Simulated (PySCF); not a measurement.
# One shape, several levels: C2H6O (dimethyl ether)

Aim: a comparison of 6 runs (B3LYP/cc-pVDZ, BLYP/cc-pVDZ, CAM-B3LYP/cc-pVDZ, revPBE/cc-pVDZ, wB97X/cc-pVDZ, CCSD(T)/cc-pVDZ) of C2H6O (dimethyl ether). The job is set up through a Python script.

Program for the calculation: PySCF 2.14.0.

2 further runs of the same task are left out: 2 set aside as unsound or not needed.

## (1) Starting point

C2H6O has 9 atoms, charge 0, and is taken as a singlet. SMILES: `COC`. The C1–H6 distance was set to 1.980 Å, away from the relaxed value. At this shape a bond of the SMILES string is far longer than usual.

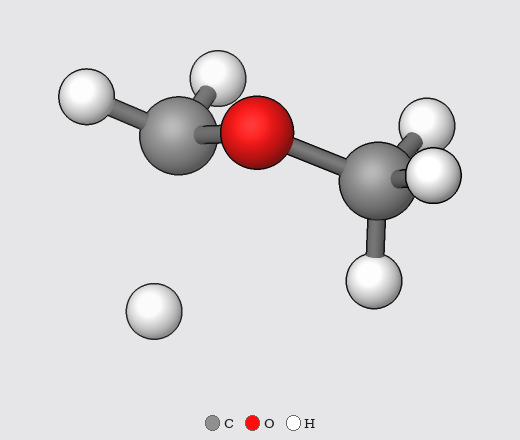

Viewed from a chosen angle; carbon grey, oxygen red, hydrogen white.

## (2) The energy at B3LYP/cc-pVDZ (run 1)

job.py reads:

```python
from pyscf import gto, dft

molecule = gto.Mole()
molecule.atom = '''
C     -0.932391     0.584148    -2.487176
O      0.913059    -1.306523    -2.393918
C      0.753698    -2.742299    -0.179840
H     -2.849442    -0.216472    -2.435889
H     -0.686613     1.613010    -4.255317
H     -0.591352     2.980268     0.365057
H     -1.084136    -3.699237    -0.020630
H      2.242557    -4.164998    -0.247057
H      1.022021    -1.567588     1.513317
'''
molecule.spin = 0
molecule.unit = 'bohr'
molecule.verbose = 3
molecule.basis = 'cc-pvdz'
molecule.max_memory = 1860
molecule.build()

ks = dft.RKS(molecule, xc='b3lyp')
ks.conv_tol = 1e-10
ks.grids.level = 5
ks.kernel()
if not ks.converged:
    ks = ks.newton().run(ks.mo_coeff, ks.mo_occ)

e_final = ks.e_tot
print('E = %.10f Eh' % e_final)
```

Started as:

```sh
$ OMP_NUM_THREADS=1 python job.py
```

Log:

```text
converged SCF energy = -154.91943985323
E = -154.9194398532 Eh
```

Run time: 12 s. Hardware: 1 thread of Arm Neoverse V2, shared host; peak memory 0.36 GiB.

## (3) A single-point energy at BLYP/cc-pVDZ (run 2)

calc.py reads:

```python
from pyscf import gto, dft

system = gto.M(
    atom='''
C     -0.493400     0.309118    -1.316157
O      0.483170    -0.691382    -1.266807
C      0.398840    -1.451162    -0.095167
H     -1.507860    -0.114552    -1.289017
H     -0.363340     0.853568    -2.251817
H     -0.312930     1.577090     0.193180
H     -0.573700    -1.957552    -0.010917
H      1.186710    -2.204022    -0.130737
H      0.540830    -0.829532     0.800813
''',
    verbose=3,
    basis='cc-pvdz',
    max_memory=1860,
)

mf = dft.RKS(system, xc='blyp')
mf.conv_tol = 1e-10
mf.grids.level = 5
mf.kernel()
if not mf.converged:
    mf = mf.newton().run(mf.mo_coeff, mf.mo_occ)

energy = mf.e_tot
print('Final energy', energy)
```

Started as:

```sh
$ OMP_NUM_THREADS=1 python calc.py
```

Log:

```text
converged SCF energy = -154.855806320872
Final energy -154.8558063208717
```

Wall time 12 s (1 thread of Arm Neoverse V2, shared host); peak memory 0.36 GiB.

## (4) The energy at CAM-B3LYP/cc-pVDZ (run 3)

run.py reads:

```python
from pyscf import gto, dft

molecule = gto.Mole()
molecule.atom = '''
C   -0.493400   0.309118  -1.316157
O    0.483170  -0.691382  -1.266807
C    0.398840  -1.451162  -0.095167
H   -1.507860  -0.114552  -1.289017
H   -0.363340   0.853568  -2.251817
H   -0.312930   1.577090   0.193180
H   -0.573700  -1.957552  -0.010917
H    1.186710  -2.204022  -0.130737
H    0.540830  -0.829532   0.800813
'''
molecule.max_memory = 1860
molecule.basis = 'cc-pvdz'
molecule.verbose = 3
molecule.spin = 0
molecule.build()

myscf = dft.RKS(molecule, xc='cam-b3lyp')
myscf.conv_tol = 1e-10
myscf.grids.level = 5
myscf.kernel()
if not myscf.converged:
    myscf = myscf.newton().run(myscf.mo_coeff, myscf.mo_occ)

energy = myscf.e_tot
print('Final energy', energy)
```

Started as:

```sh
$ OMP_NUM_THREADS=1 python run.py
```

Log:

```text
converged SCF energy = -154.833251421703
Final energy -154.8332514217027
```

It took 16 s on 1 thread of Arm Neoverse V2, shared host; peak memory 0.36 GiB.

Runs 4 to 5 aren't shown in full; the table further down has their settings and results.

## (5) A single-point energy at CCSD(T)/cc-pVDZ (run 6)

run.py reads:

```python
from pyscf import gto, scf, cc

mol = gto.M(
    atom='''
C     -0.493400     0.309118    -1.316157
O      0.483170    -0.691382    -1.266807
C      0.398840    -1.451162    -0.095167
H     -1.507860    -0.114552    -1.289017
H     -0.363340     0.853568    -2.251817
H     -0.312930     1.577090     0.193180
H     -0.573700    -1.957552    -0.010917
H      1.186710    -2.204022    -0.130737
H      0.540830    -0.829532     0.800813
''',
    charge=0,
    verbose=4,
    spin=0,
    max_memory=1860,
    basis='cc-pvdz',
)

calc0 = scf.RHF(mol)
calc0.conv_tol = 1e-10
calc0.kernel()
if not calc0.converged:
    calc0 = calc0.newton().run(calc0.mo_coeff, calc0.mo_occ)

mycc = cc.CCSD(calc0, frozen=3)
mycc.kernel()
e_t = mycc.ccsd_t()
e_final = mycc.e_tot + e_t
print('Final energy', e_final)
```

Started as:

```sh
$ OMP_NUM_THREADS=1 python run.py
```

Log:

```text
PySCF version 2.14.0

[... 65 lines left out ...]
converged SCF energy = -153.94069666134
[... 12 lines left out ...]
Init t2, MP2 energy = -154.435132136643  E_corr(MP2) -0.494435475302652
[... 14 lines left out ...]
CCSD converged
[... 2 lines left out ...]
Final energy -154.49887325570435
```

Run time: 12 s. Hardware: 1 thread of Arm Neoverse V2, shared host; peak memory 0.27 GiB.

## (6) All runs side by side

```csv
run,level,integration grid,frozen core orbitals,energy (Eh),dipole moment (D) of the reference,HOMO energy (eV),LUMO energy (eV),wall time
1,B3LYP/cc-pVDZ,5,–,-154.919440,1.51,-6.80,-1.50,12 s
2,BLYP/cc-pVDZ,5,–,-154.855806,1.56,-5.67,-2.04,12 s
3,CAM-B3LYP/cc-pVDZ,5,–,-154.833251,1.48,-8.28,-0.12,16 s
4,revPBE/cc-pVDZ,5,–,-154.875373,1.54,-5.76,-2.08,13 s
5,wB97X/cc-pVDZ,5,–,-154.865471,1.50,-9.28,0.91,15 s
6,CCSD(T)/cc-pVDZ,–,3,-154.498873,1.69,-9.70,2.36,12 s
```

## (7) Results

| quantity | value |
| --- | --- |
| run 6: total energy | -154.49887 Eh |
| run 6: dipole moment (Hartree–Fock density) | 1.69 D |
| run 6: HOMO energy (Hartree–Fock orbitals) | -9.70 eV |
| run 6: LUMO energy (Hartree–Fock orbitals) | 2.36 eV |
| run 6: HOMO–LUMO gap (Hartree–Fock orbitals) | 12.07 eV |
| run 6: correlation energy (3 core orbitals frozen) | -558.2 mEh |
| run 6: (T) correction | -17.99 mEh |
| run 6: T1 diagnostic | 0.018 |

What this shows: Over runs 1, 2, 3, 4, 5 the dipole moment (its size) runs from 1.48 D (CAM-B3LYP/cc-pVDZ) to 1.56 D (BLYP/cc-pVDZ). Over runs 1, 2, 3, 4, 5 the HOMO–LUMO gap runs from 3.62 eV (BLYP/cc-pVDZ) to 10.19 eV (wB97X/cc-pVDZ). Totals of different functionals can't be ranked against each other. In runs 1, 2, 3, 4, 5, 6 a closed-shell determinant meets a far-stretched bond, which it describes badly. All runs together took 81 s, the longest 16 s.
